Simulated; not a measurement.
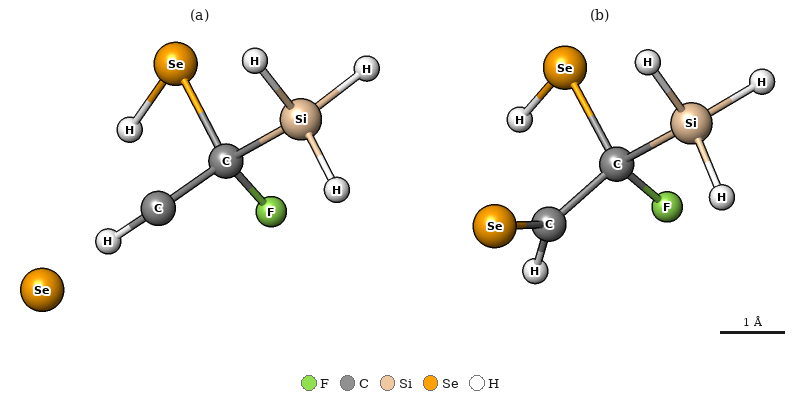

The structure of C2H5FSe2Si before (left) and after (right) a relaxation, at one scale.

Style: ball-and-stick. Shown from a free direction.

The run was meant to prepare an end point of a later path (hydrogen shift) calculation, from a guessed geometry; whether the relaxed structure still is that end point isn't judged here.

Computed with RHF/def2-SVP. Set-up: no spin polarisation; force threshold 0.02 eV/Å; at most 50 steps.

Summarise the run.

The atom that moves furthest after the best rigid fit is a Se atom (1.33 Å). By element the largest moves are Se 1.33 Å, H 0.78 Å, C 0.38 Å, Si 0.24 Å, F 0.12 Å. Among the contacts that change: Se–Si 4.929 → 3.558 Å, C–Se 3.940 → 2.906 Å, C–Se 2.466 → 1.740 Å, H–Se 2.036 → 2.472 Å. New bonds form: C–Se (2.47 → 1.74 Å). Bond angles that change, for instance: C–C–H 122.4° → 112.2°, C–Se–H 88.0° → 94.9°, Si–C–C 109.8° → 116.5°. Among other motions, groups turn about C–C by about 30°. After 16 geometry steps the energy has fallen by 5.329 eV. Largest force component: 3 eV/Å at the start, 0.012 eV/Å at the end.

Run time: the run behind this (11 atoms in its input) needed 72 s of wall time on 2 threads of Intel Xeon Platinum 8581C (Emerald Rapids), with a peak memory of 0.56 GiB. The command was `dft run input.yaml --threads 2 --pin off --max-ram 3072MiB --backend cpu --events-out ev --progress --plain --runs-dir out`. The host was shared, and the program was a development build.
